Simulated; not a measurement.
# AlN (model cell, started as CsCl type): following an unstable mode, part 2 of 3

Which phase does AlN (model cell, started as CsCl type) fall into along its unstable mode, and how much energy does it gain?

DFT LDA, scalar-relativistic, plane waves, PAW; PAW set soft_1.

So far, highest frequency on the path or at a solved wavevector (cm⁻¹): step 2 (the dispersion) 593. Also lowest frequency on the path (cm⁻¹): step 2 -1120.

The structure was built from a prototype and need not be the compound's stable phase.

## 5. Energy along the mode, all amplitudes (two of the runs are shown above)

An imaginary frequency means negative curvature, so the energy should fall and then rise again as anharmonic terms take over.

This step gave:

```
depth at the lowest point sampled  : 552.1 meV/atom
largest atomic shift at that point : 0.6 Å
```

The energy from the parent by largest atomic shift:

| largest atomic shift (Å) | energy from the parent (meV/atom) |
| --- | --- |
| 0.000 | 0 |
| 0.040 | -10.3 |
| 0.080 | -40.5 |
| 0.140 | -107 |
| 0.220 | -214 |
| 0.320 | -343 |
| 0.450 | -474 |
| 0.600 | -552 |

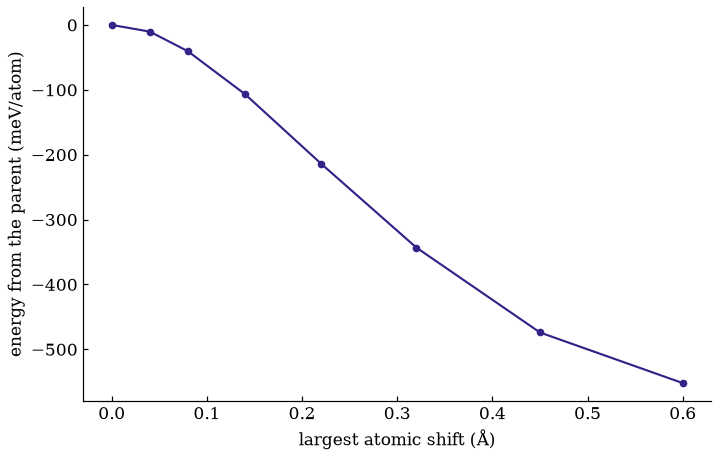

Energy from the parent, plotted against largest atomic shift.

Displacement at unit largest shift by atom:

| atom | x (Å) | y (Å) | z (Å) | size |
| --- | --- | --- | --- | --- |
| Al1 | 0.00 | 0.00 | 0.00 | 0.00 |
| Al2 | 0.00 | 0.00 | 0.00 | 0.00 |
| Al3 | 0.00 | 0.00 | 0.00 | 0.00 |
| Al4 | 0.00 | 0.00 | 0.00 | 0.00 |
| N5 | 1.00 | 0.00 | 0.00 | 1.00 |
| N6 | -1.00 | 0.00 | 0.00 | 1.00 |
| N7 | -1.00 | 0.00 | 0.00 | 1.00 |
| N8 | 1.00 | 0.00 | 0.00 | 1.00 |

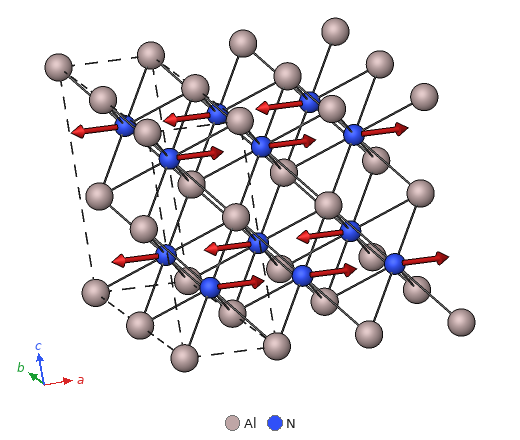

Displacement at unit largest shift as arrows, the longest 1 Å. 3×1×1 cells are drawn. Some periodic images of atoms are drawn too.

The lowest of the steps tried is the last one, at 0.6 Å, 552 meV/atom below the parent; the bottom of the well need not coincide with a step.

## 6. Relaxing from the distorted cell

Starting from the lowest point found, all atoms and the cell are let go, so that strain and other modes of the same symmetry can join in.

input.yaml

```yaml
crystal:
  lattice:
    - [-2.569778269, 0.0, 0.0]
    - [0.0, 0.0, -5.139556538]
    - [0.0, -5.139556538, -2.569778269]
  atoms:
    - { symbol: Al, position: [0.0, 0.75, 0.5] }
    - { symbol: Al, position: [0.0, 0.25, 0.5] }
    - { symbol: Al, position: [0.0, 0.5, 0.0] }
    - { symbol: Al, position: [0.0, 0.0, 0.0] }
    - { symbol: "N", position: [0.2665168208, 0.625, 0.25] }
    - { symbol: "N", position: [0.7334831792, 0.125, 0.25] }
    - { symbol: "N", position: [0.7334831792, 0.375, 0.75] }
    - { symbol: "N", position: [0.2665168208, 0.875, 0.75] }
kpoints:
  mp_grid: { grid: [14, 8, 8] }
hamiltonian:
  xc: lda
  pseudopotentials: { kind: paw, paw: { folder: soft_1 }, xc_functional: pbe }
scf:
  occupations: { method: methfessel_paxton, width: 0.2 }
output:
  forces: true
  stress: true
  eigenvalues: true
  write_density: true
  write_potential: true
  elf: true
  volumetric_format: npy
relax:
  adjacent_minimum: "off"
  f_tol: 0.002
  max_steps: 120
  cell: { stress_tol: 0.03 }
```

Started as:

```bash
> dft run input.yaml --threads 4 --pin off --max-ram 10240MiB --backend cpu --events-out ev --progress --plain --runs-dir out
```

Numbers of over 12 decimals in the logs are rounded to 6 here.

The program printed:

```text
[...]
Crystal: 8 atoms, lattice volume = 67.881 Å³
Basis set: ecut = 420 eV, 1361 PW (Γ)
Bands: 24, of which v1, the nominal top of the filled ones, is band 16 counted from 1 (15 counted from 0)
Symmetry: 8 space group operations
[...]
k-points: 168 of 896
[...]
SCF iter   1: F=—  HF=-3555.128274 eV  |F-HF|=—  |Δ(HF+E_count)|=         —  Δρ=1.35e-1  dr2=1.48e1  ethr=3.10e-3  ⟨swp⟩=6.2  Hψ=20216  notcnv=0
[...]
SCF iter   8: F=-3550.198981 eV  HF=-3550.198981 eV  |F-HF|=6.85e-9  |Δ(HF+E_count)|=   1.35e-7  S|Δr|=    0.00e0  Δρ=2.58e-6  dr2=8.43e-9  ethr=3.13e-10  ⟨swp⟩=14.8  Hψ=27930  notcnv=0
SCF 1 converged in 8 iterations: F = -3550.198981 eV  dr2 = 8.43e-9
[...]
relax step   1: F+E_penalty+E_count = -3550.19898134 eV  Δ(F+E_penalty+E_count) = +0.000e0 eV  max|allowed force component| = 5.930e-1 eV/Å  Δτ_max = 0.0000 Å  P = +13.681 GPa  Ω = 67.881 Å³  (8 SCF iters, dr2 threshold 1.00e-7 eV, accepted)
Crystal: 8 atoms, lattice volume = 70.283 Å³
Basis set: ecut = 420 eV, 1405 PW (Γ)
[...]
SCF iter   5: F=-3551.313072 eV  HF=-3551.313072 eV  |F-HF|=6.45e-8  |Δ(HF+E_count)|=   2.52e-6  S|Δr|=    0.00e0  Δρ=2.55e-5  dr2=2.81e-7  ethr=2.50e-9  ⟨swp⟩=7.7  Hψ=28000  notcnv=0
SCF 2 converged in 5 iterations: F = -3551.313072 eV  dr2 = 2.81e-7
[...]
relax step   2: F+E_penalty+E_count = -3551.31307167 eV  Δ(F+E_penalty+E_count) = -1.114e0 eV  max|allowed force component| = 7.418e-1 eV/Å  Δτ_max = 0.0165 Å  P = +7.589 GPa  Ω = 70.283 Å³  energy of the carried Pulay correction = -6.282e-3 eV  (5 SCF iters, dr2 threshold 8.00e-7 eV, accepted)
Crystal: 8 atoms, lattice volume = 72.577 Å³
Basis set: ecut = 420 eV, 1429 PW (Γ)
[...]
SCF iter   6: F=-3552.105169 eV  HF=-3552.105169 eV  |F-HF|=2.38e-8  |Δ(HF+E_count)|=   3.07e-7  S|Δr|=    0.00e0  Δρ=8.31e-6  dr2=4.58e-8  ethr=2.50e-9  ⟨swp⟩=9.1  Hψ=25156  notcnv=0
SCF 3 converged in 6 iterations: F = -3552.105169 eV  dr2 = 4.58e-8
[...]
relax step   3: F+E_penalty+E_count = -3552.10516877 eV  Δ(F+E_penalty+E_count) = -7.921e-1 eV  max|allowed force component| = 7.793e-1 eV/Å  Δτ_max = 0.0434 Å  P = +5.859 GPa  Ω = 72.577 Å³  energy of the carried Pulay correction = -1.208e-2 eV  (6 SCF iters, dr2 threshold 8.00e-7 eV, accepted)
[... from here on, the SCF cycles and remarks between the steps are left out ...]
relax step   4: F+E_penalty+E_count = -3552.64444475 eV  Δ(F+E_penalty+E_count) = -5.393e-1 eV  max|allowed force component| = 4.776e-1 eV/Å  Δτ_max = 0.0699 Å  P = +6.750 GPa  Ω = 75.168 Å³  energy of the carried Pulay correction = -1.841e-2 eV  (5 SCF iters, dr2 threshold 8.00e-7 eV, accepted)
relax step   5: F+E_penalty+E_count = -3552.96616002 eV  Δ(F+E_penalty+E_count) = -3.217e-1 eV  max|allowed force component| = 1.116e-1 eV/Å  Δτ_max = 0.0900 Å  P = +2.923 GPa  Ω = 79.870 Å³  energy of the carried Pulay correction = -2.933e-2 eV  (6 SCF iters, dr2 threshold 8.00e-7 eV, accepted)
relax step   6: F+E_penalty+E_count = -3553.00627870 eV  Δ(F+E_penalty+E_count) = -4.012e-2 eV  max|allowed force component| = 7.261e-2 eV/Å  Δτ_max = 0.0471 Å  P = -1.229 GPa  Ω = 84.169 Å³  energy of the carried Pulay correction = -3.873e-2 eV  (5 SCF iters, dr2 threshold 8.00e-7 eV, accepted)
relax step   7: F+E_penalty+E_count = -3553.01635471 eV  Δ(F+E_penalty+E_count) = -1.008e-2 eV  max|allowed force component| = 3.713e-2 eV/Å  Δτ_max = 0.0056 Å  P = +0.178 GPa  Ω = 83.187 Å³  energy of the carried Pulay correction = -3.663e-2 eV  (5 SCF iters, dr2 threshold 8.00e-7 eV, accepted)
relax step   8: F+E_penalty+E_count = -3553.01710732 eV  Δ(F+E_penalty+E_count) = -7.526e-4 eV  max|allowed force component| = 2.415e-3 eV/Å  Δτ_max = 0.0048 Å  P = +0.011 GPa  Ω = 83.228 Å³  energy of the carried Pulay correction = -3.672e-2 eV  (4 SCF iters, dr2 threshold 8.00e-7 eV, accepted)
relax step   9: F+E_penalty+E_count = -3553.01710406 eV  Δ(F+E_penalty+E_count) = +3.268e-6 eV  max|allowed force component| = 3.124e-3 eV/Å  Δτ_max = 0.0002 Å  P = +0.002 GPa  Ω = 83.230 Å³  energy of the carried Pulay correction = -3.672e-2 eV  (4 SCF iters, dr2 threshold 1.51e-8 eV, accepted)
relax step  10: F+E_penalty+E_count = -3553.01710493 eV  Δ(F+E_penalty+E_count) = -8.739e-7 eV  max|allowed force component| = 1.530e-4 eV/Å  Δτ_max = 0.0001 Å  P = +0.001 GPa  Ω = 83.231 Å³  energy of the carried Pulay correction = -3.672e-2 eV  (4 SCF iters, accepted)
relax step  11: F+E_penalty+E_count = -3553.33047951 eV  Δ(F+E_penalty+E_count) = -3.134e-1 eV  max|allowed force component| = 2.801e-3 eV/Å  Δτ_max = 0.0000 Å  P = +3.531 GPa  Ω = 83.231 Å³  stress off target by 7.89e0 GPa  SCF on the basis re-selected at this cell (its energy is not comparable with the rows above)  (7 SCF iters)
relax step  12: F+E_penalty+E_count = -3553.44225782 eV  Δ(F+E_penalty+E_count) = -1.118e-1 eV  max|allowed force component| = 1.230e-2 eV/Å  Δτ_max = 0.0364 Å  P = +1.659 GPa  Ω = 87.283 Å³  energy of the carried Pulay correction = -1.109e-2 eV  (5 SCF iters, dr2 threshold 8.00e-7 eV, accepted)
relax step  13: F+E_penalty+E_count = -3553.47022404 eV  Δ(F+E_penalty+E_count) = -2.797e-2 eV  max|allowed force component| = 1.751e-2 eV/Å  Δτ_max = 0.0325 Å  P = +0.550 GPa  Ω = 90.815 Å³  energy of the carried Pulay correction = -2.460e-2 eV  (5 SCF iters, dr2 threshold 8.00e-7 eV, accepted)
relax step  14: F+E_penalty+E_count = -3553.44988339 eV  Δ(F+E_penalty+E_count) = +2.034e-2 eV  max|allowed force component| = 2.090e-1 eV/Å  Δτ_max = 0.0137 Å  P = -1.249 GPa  Ω = 92.605 Å³  energy of the carried Pulay correction = -3.318e-2 eV  (5 SCF iters, dr2 threshold 8.00e-7 eV, rejected (line search))
relax step  15: F+E_penalty+E_count = -3553.46900208 eV  Δ(F+E_penalty+E_count) = +1.222e-3 eV  max|allowed force component| = 3.242e-3 eV/Å  Δτ_max = 0.0068 Å  P = +0.154 GPa  Ω = 91.896 Å³  energy of the carried Pulay correction = -2.962e-2 eV  (8 SCF iters, accepted)
relax step  16: F+E_penalty+E_count = -3553.46714740 eV  Δ(F+E_penalty+E_count) = +1.855e-3 eV  max|allowed force component| = 1.003e-4 eV/Å  Δτ_max = 0.0033 Å  P = +0.011 GPa  Ω = 92.343 Å³  energy of the carried Pulay correction = -3.182e-2 eV  (5 SCF iters, dr2 threshold 2.08e-7 eV, accepted)
relax step  17: F+E_penalty+E_count = -3553.51386129 eV  Δ(F+E_penalty+E_count) = -4.671e-2 eV  max|allowed force component| = 4.784e-4 eV/Å  Δτ_max = 0.0000 Å  P = +0.232 GPa  Ω = 92.343 Å³  stress off target by 8.15e-1 GPa  SCF on the basis re-selected at this cell (its energy is not comparable with the rows above)  (6 SCF iters)
relax step  18: F+E_penalty+E_count = -3553.51472403 eV  Δ(F+E_penalty+E_count) = -8.627e-4 eV  max|allowed force component| = 4.143e-3 eV/Å  Δτ_max = 0.0093 Å  P = +0.156 GPa  Ω = 93.639 Å³  energy of the carried Pulay correction = -2.727e-3 eV  (5 SCF iters, dr2 threshold 8.00e-7 eV, accepted)
relax step  19: F+E_penalty+E_count = -3553.51241284 eV  Δ(F+E_penalty+E_count) = +2.311e-3 eV  max|allowed force component| = 1.309e-1 eV/Å  Δτ_max = 0.0055 Å  P = -0.430 GPa  Ω = 94.124 Å³  energy of the carried Pulay correction = -3.823e-3 eV  (5 SCF iters, dr2 threshold 9.69e-8 eV, rejected (line search))
relax step  20: F+E_penalty+E_count = -3553.51450562 eV  Δ(F+E_penalty+E_count) = +2.184e-4 eV  max|allowed force component| = 2.119e-3 eV/Å  Δτ_max = 0.0012 Å  P = +0.053 GPa  Ω = 93.787 Å³  energy of the carried Pulay correction = -3.056e-3 eV  (7 SCF iters, accepted)
relax step  21: F+E_penalty+E_count = -3553.51386776 eV  Δ(F+E_penalty+E_count) = +6.379e-4 eV  max|allowed force component| = 2.931e-4 eV/Å  Δτ_max = 0.0028 Å  P = +0.001 GPa  Ω = 94.114 Å³  energy of the carried Pulay correction = -3.802e-3 eV  (5 SCF iters, dr2 threshold 2.92e-8 eV, accepted)
relax step  22: F+E_penalty+E_count = -3553.51797048 eV  Δ(F+E_penalty+E_count) = -4.103e-3 eV  max|allowed force component| = 2.785e-4 eV/Å  Δτ_max = 0.0000 Å  P = +0.018 GPa  Ω = 94.114 Å³  stress off target by 6.82e-2 GPa  SCF on the basis re-selected at this cell (its energy is not comparable with the rows above)  (5 SCF iters)
relax step  23: F+E_penalty+E_count = -3553.51773833 eV  Δ(F+E_penalty+E_count) = +2.322e-4 eV  max|allowed force component| = 1.323e-4 eV/Å  Δτ_max = 0.0009 Å  P = +0.004 GPa  Ω = 94.246 Å³  energy of the carried Pulay correction = -2.608e-4 eV  (5 SCF iters, dr2 threshold 1.16e-8 eV, accepted)
[...]
SCF iter   4: F=-3553.518035 eV  HF=-3553.518035 eV  |F-HF|=9.09e-13  |Δ(HF+E_count)|=   2.36e-9  S|Δr|=    0.00e0  Δρ=9.95e-8  dr2=6.41e-12  ethr=1.00e-12  ⟨swp⟩=5.1  Hψ=21748  notcnv=0
SCF 24 converged in 4 iterations: F = -3553.518035 eV  dr2 = 6.41e-12
relax step  24: F+E_penalty+E_count = -3553.51803518 eV  Δ(F+E_penalty+E_count) = -2.969e-4 eV  max|allowed force component| = 1.483e-4 eV/Å  Δτ_max = 0.0000 Å  P = +0.005 GPa  Ω = 94.246 Å³  stress off target by 1.46e-2 GPa  SCF on the basis re-selected at this cell (its energy is not comparable with the rows above)  (4 SCF iters)
[...]
SCF converged after 4 iterations
[...]
Free energy (F): -3553.518035 eV
[...]
Internal energy: -3553.518035 eV  (E = F + TS)
E sigma→0 (E₀):  -3553.518035 eV
Fermi energy:    6.983981 eV
[...]
--- Forces (eV/Å), atoms counted from 1 ---
  atom   1  Al     0.00000000     0.00000000     0.00000000
  atom   2  Al     0.00000000     0.00000000     0.00000000
  atom   3  Al     0.00000000     0.00000000    -0.00000000
  atom   4  Al     0.00000000     0.00000000     0.00000000
  atom   5  N      0.00014834     0.00001024     0.00000000
  atom   6  N     -0.00014834     0.00001024     0.00000000
  atom   7  N     -0.00014834    -0.00001024     0.00000000
  atom   8  N      0.00014834    -0.00001024     0.00000000
  max |Σ_I F_I| component: 7.89e-31 eV/Å
--- Stress (GPa, compression-positive) ---
        0.014591       0.000000       0.000000
        0.000000       0.000540       0.000000
        0.000000       0.000000      -0.000261
  P = ⅓ Tr σ = 0.0050 GPa (0.050 kbar)
--- Band table (eV; the first three rows and the last of 168) ---
  k-point 0: bands = [... 12 lower, 5.0957, 5.3743, 5.5626, 6.0551, 7.7780, 11.0721, 11.4149, 11.6908, ... 4 higher]
  k-point 1: bands = [... 12 lower, 5.0937, 5.3757, 5.4831, 5.9179, 7.9907, 10.5091, 11.5913, 11.5914, ... 4 higher]
  k-point 2: bands = [... 12 lower, 5.0889, 5.3669, 5.3793, 5.7423, 8.4028, 9.8344, 10.8648, 11.3880, ... 4 higher]
  k-point 167: bands = [... 12 lower, 3.7965, 4.2388, 5.0180, 5.7529, 8.8871, 10.3479, 10.8786, 11.2434, ... 4 higher]
--- Relaxed structure (20 steps of the walk, 18 accepted, 4 SCFs on fresh bases) ---
  F+E_penalty+E_count = -3553.51803518 eV   max|allowed force component| = 1.483e-4 eV/Å   (the final SCF, on the basis selected at the relaxed cell)
  cell:  # Å, volume = 94.2458 Å³
    - [-3.512296, 0.0, 0.0]
    - [0.0, 0.0, -5.136914]
    - [0.0, -5.223584, -2.568457]
  atoms:
    - { symbol: Al, position: [1.0231195041198897e-18, 0.750000, 0.500000] }
    - { symbol: Al, position: [1.0231195041198897e-18, 0.250000, 0.500000] }
    - { symbol: Al, position: [1.0231195041198897e-18, 0.500000, 0] }
    - { symbol: Al, position: [1.0231195041198897e-18, 0, 0] }
    - { symbol: N, position: [0.127900, 0.623329, 0.253342] }
    - { symbol: N, position: [0.872100, 0.123329, 0.253342] }
    - { symbol: N, position: [0.872100, 0.376671, 0.746658] }
    - { symbol: N, position: [0.127900, 0.876671, 0.746658] }
```

It took 2.1 min on 4 threads of Arm Neoverse V1, shared host; peak memory 0.6 GiB.

Step by step (22 of 24):

| step | energy less that of the first step (eV) | largest force component (eV/Å) | pressure (GPa) | volume (Å³) |
| --- | --- | --- | --- | --- |
| 1 | 0.0000 | 0.5930 | 13.68 | 67.88 |
| 2 | -1.1141 | 0.7418 | 7.59 | 70.28 |
| 3 | -1.9062 | 0.7793 | 5.86 | 72.58 |
| 4 | -2.4455 | 0.4776 | 6.75 | 75.17 |
| 5 | -2.7672 | 0.1116 | 2.92 | 79.87 |
| 6 | -2.8073 | 0.0726 | -1.23 | 84.17 |
| 8 | -2.8181 | 0.0024 | 0.01 | 83.23 |
| 9 | -2.8181 | 0.0031 | 0.00 | 83.23 |
| 10 | -2.8181 | 0.0002 | 0.00 | 83.23 |
| 11* | -3.1315 | 0.0028 | 3.53 | 83.23 |
| 12 | -3.2433 | 0.0123 | 1.66 | 87.28 |
| 13 | -3.2712 | 0.0175 | 0.55 | 90.81 |
| 14 | -3.2509 | 0.2090 | -1.25 | 92.60 |
| 15 | -3.2700 | 0.0032 | 0.15 | 91.90 |
| 16 | -3.2682 | 0.0001 | 0.01 | 92.34 |
| 17* | -3.3149 | 0.0005 | 0.23 | 92.34 |
| 19 | -3.3134 | 0.1309 | -0.43 | 94.12 |
| 20 | -3.3155 | 0.0021 | 0.05 | 93.79 |
| 21 | -3.3149 | 0.0003 | 0.00 | 94.11 |
| 22* | -3.3190 | 0.0003 | 0.02 | 94.11 |
| 23 | -3.3188 | 0.0001 | 0.00 | 94.25 |
| 24* | -3.3191 | 0.0001 | 0.00 | 94.25 |

Relaxation steps marked * repeat the geometry before them on a plane-wave basis chosen anew for their cell, so energy and pressure can jump there. Other such steps can lie between the rows shown. Relaxation steps 14, 19 were tried and not accepted.

Forces are held to the 8 operations that the run works with; a distortion that breaks them can't arise in this run.

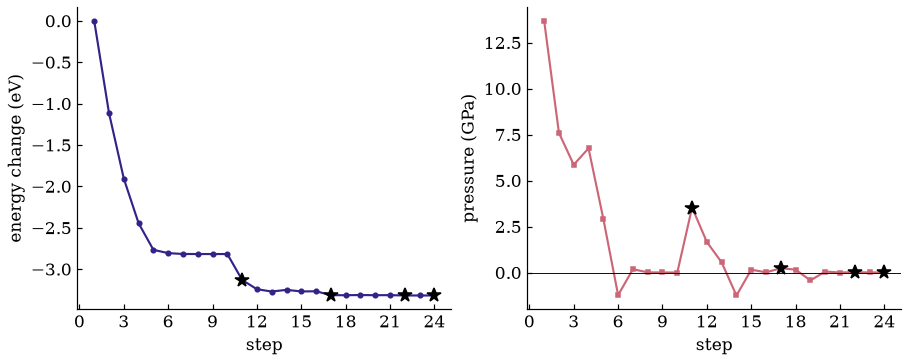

Energy and pressure along the relaxation. Stars mark steps on a basis chosen anew.

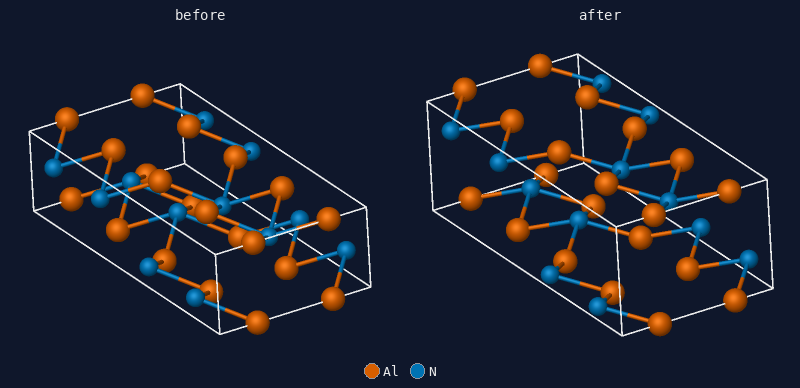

Before and after, at one scale.

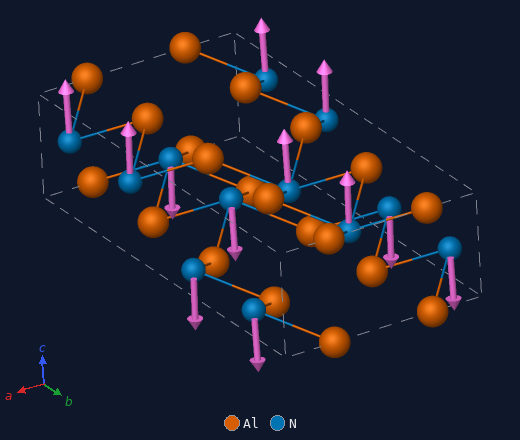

Displacements in the relaxation, exaggerated, measured against the changing cell; the longest in the cell stands for 0.49 Å. Some periodic images of atoms are drawn too.

| cell as run | before | after | change |
| --- | --- | --- | --- |
| a (Å) | 2.570 | 3.512 | +36.7 % |
| b (Å) | 5.140 | 5.137 | -0.1 % |
| c (Å) | 5.746 | 5.821 | +1.3 % |
| α (°) | 63.43 | 63.82 | +0.6 % |
| volume (Å³/atom) | 8.49 | 11.78 | +38.8 % |

The atoms that moved most (Å, as changes of fractional coordinates times the final cell):

| atom | dx | dy | dz | length |
| --- | --- | --- | --- | --- |
| N5 | 0.487 | -0.017 | 0.000 | 0.487 |
| N7 | -0.487 | 0.017 | 0.000 | 0.487 |
| N8 | 0.487 | 0.017 | 0.000 | 0.487 |
| N6 | -0.487 | -0.017 | 0.000 | 0.487 |

The relaxed structure:

```
Al N
1.0
    -3.51230    0.00000    0.00000
     0.00000    0.00000   -5.13691
     0.00000   -5.22358   -2.56846
Al N
4 4
Direct
  0.00000 0.75000 0.50000
  0.00000 0.25000 0.50000
  0.00000 0.50000 0.00000
  0.00000 0.00000 0.00000
  0.12790 0.62333 0.25334
  0.87210 0.12333 0.25334
  0.87210 0.37667 0.74666
  0.12790 0.87667 0.74666
```

This step gave:

| Quantity | Value |
| --- | --- |
| pressure | 0.004957 GPa |
| volume per atom | 11.78 Å³ |
| gap on the k-mesh | 1.623 eV |

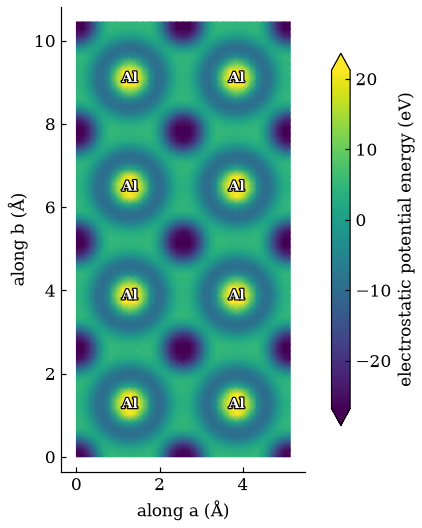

Electrostatic potential energy in the ab plane of the conventional cell at fractional z = 0.000, with atoms of Al within 0.2 Å of it. With pseudopotentials it is smooth inside the atoms' cores, unlike the true potential. The map starts off the cell's origin, so that atoms lie inside it.

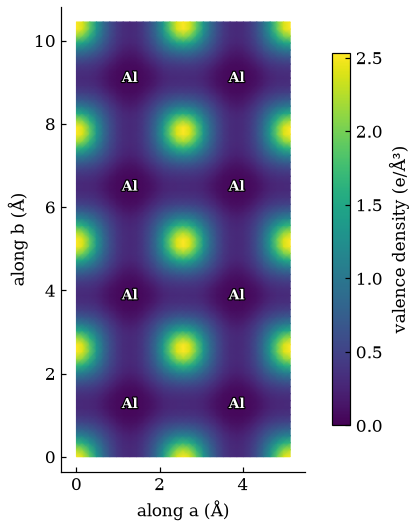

Valence density in the ab plane of the conventional cell at fractional z = 0.000, with atoms of Al within 0.2 Å of it. It is the smooth field of the valence electrons, not physical close to the nuclei. The map starts off the cell's origin, so that atoms lie inside it.

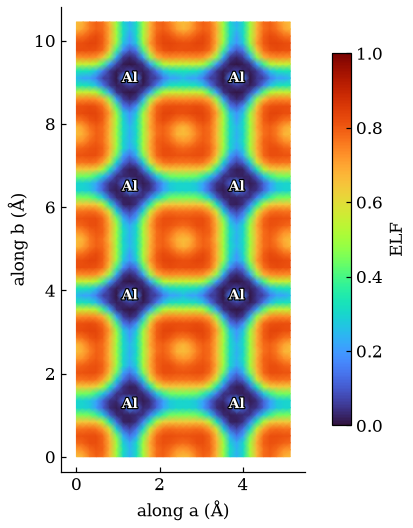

ELF in the ab plane of the conventional cell at fractional z = 0.000, with atoms of Al within 0.2 Å of it. It is the smooth field of the valence electrons, not physical close to the nuclei. The map starts off the cell's origin, so that atoms lie inside it.

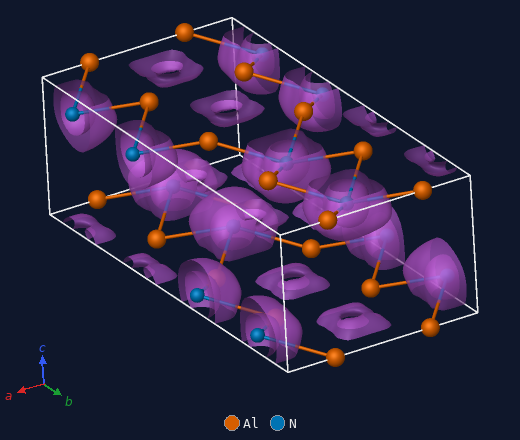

Surface of ELF = 0.77.

The distorted start has space group Cmme; the relaxation ends in Cmme.

(Continued in part 3 of 3.)

[Logs are printed without paths, hosts, clocks, repeated set-up lines and the standing remarks that a program may print on its own settings, such as how far it seeks lower states.]

[Hosts, paths, dates, database ids (printed as entryN), source tags and the programs' standing remarks are cut or masked in the printed files.]
